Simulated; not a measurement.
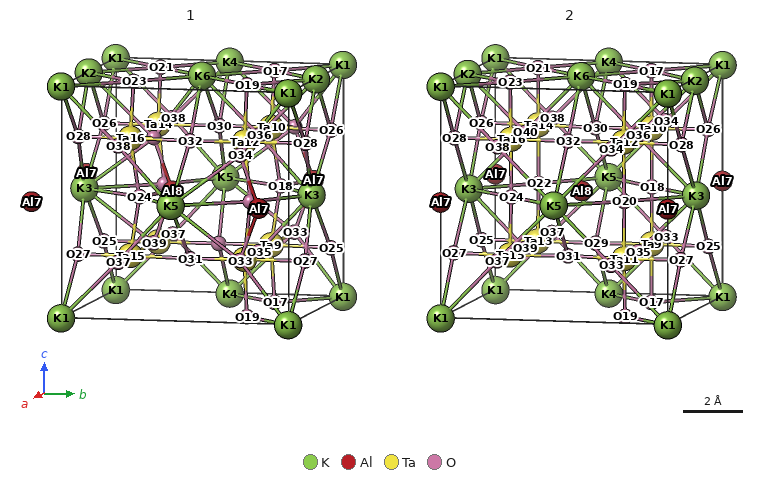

Two geometries of a defect cell of composition K6Al2Ta8O24, drawn at one scale. One is the start of a relaxation, the other its converged end. A ball-and-stick model of the cell of the calculation, reduced to other axes (origin shifted), seen slightly off an axis. Lengths and directions refer to the drawn axes.

These are results of DFT, PBEsol, PAW, plane waves, not measurements. (plane-wave cutoff 420 eV; k-point mesh 1 × 1 × 1; mesh shifted by (0.25, 0.25, 0.25); collinear spin; atoms relaxed in a fixed cell; force threshold 0.03 eV/Å; at most 80 steps)

> Which of the two is the end point?

Structure 1 is the relaxed one. The largest moves, 1.06 Å, are those of Al7 and Al8. Al8 goes along −b. Largest moves by element: Al 1.06 Å, O 0.35 Å, K 0.19 Å, Ta 0.11 Å. The cell stays as it was. Among the contacts that change: Al7–O18 2.856 → 1.922 Å, Al8–O39 2.858 → 1.926 Å, Al7–O20 2.825 → 1.919 Å, K5–Al7 3.990 → 3.091 Å. New bonds form: Al7–O18 (2.86 → 1.92 Å), Al7–O20 (2.83 → 1.92 Å), Al7–O33 (2.80 → 1.93 Å), Al7–O34 (2.83 → 1.93 Å). Among the angles between lasting bonds that change: Ta9–O33–Ta11 178.5° → 158.3°, Ta11–O20–Ta12 179.0° → 159.3°, Ta10–O34–Ta12 177.7° → 158.2°. Over 33 geometry steps the energy falls by 1.700 eV per cell of the calculation. Largest force component: 1.1 eV/Å at the start, 0.014 eV/Å at the end. The program noted that the starting moments weren't kept.

Limits of the set-up: the periodic images lie only 8.0 Å apart, so the values are limited by the cell's size.

The PBEsol relaxation behind this (40 atoms in its input) took 5.3 min of wall time on 7 threads of Arm Neoverse V2. The command was `dft run in.yaml --threads 7 --pin off --max-ram 13300MiB --runs-dir r --events-out ev --progress --plain`. The host was shared, and the program was a development build.
